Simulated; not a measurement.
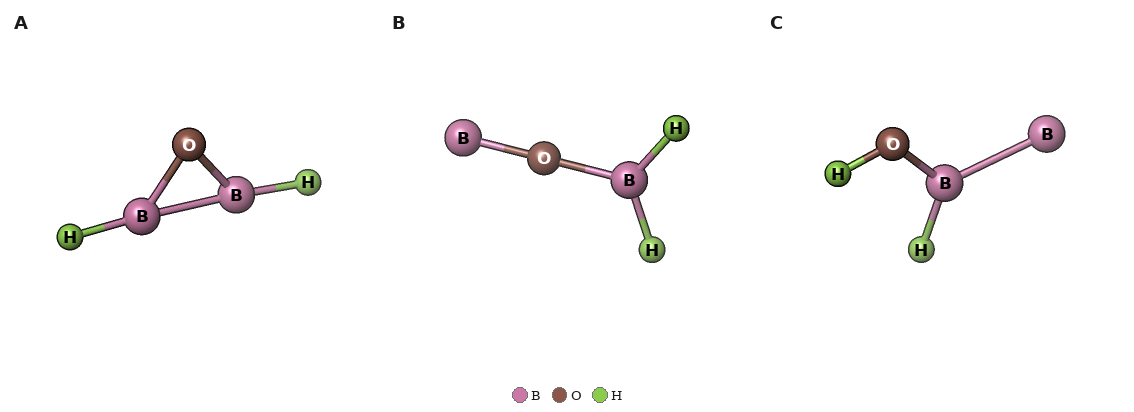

3 stationary structures of one formula. Geometries: PBE-D4/def2-SVP. Electronic energies: PBE-D4/def2-SVP, without zero-point energy. No frequency run is at hand to confirm each as a minimum.

Question: Rank them by energy, lowest first.

Answer: A is lowest (C2v); B lies 63.2 kJ/mol above it (C2v), C lies 360.3 kJ/mol above it (Cs).

Time and hardware: 3 timed runs behind this (inputs of 5 atoms) needed 3.8 to 8 s of wall time each, on 2 threads of Arm Neoverse V2. The hosts were shared, and the program was a development build.
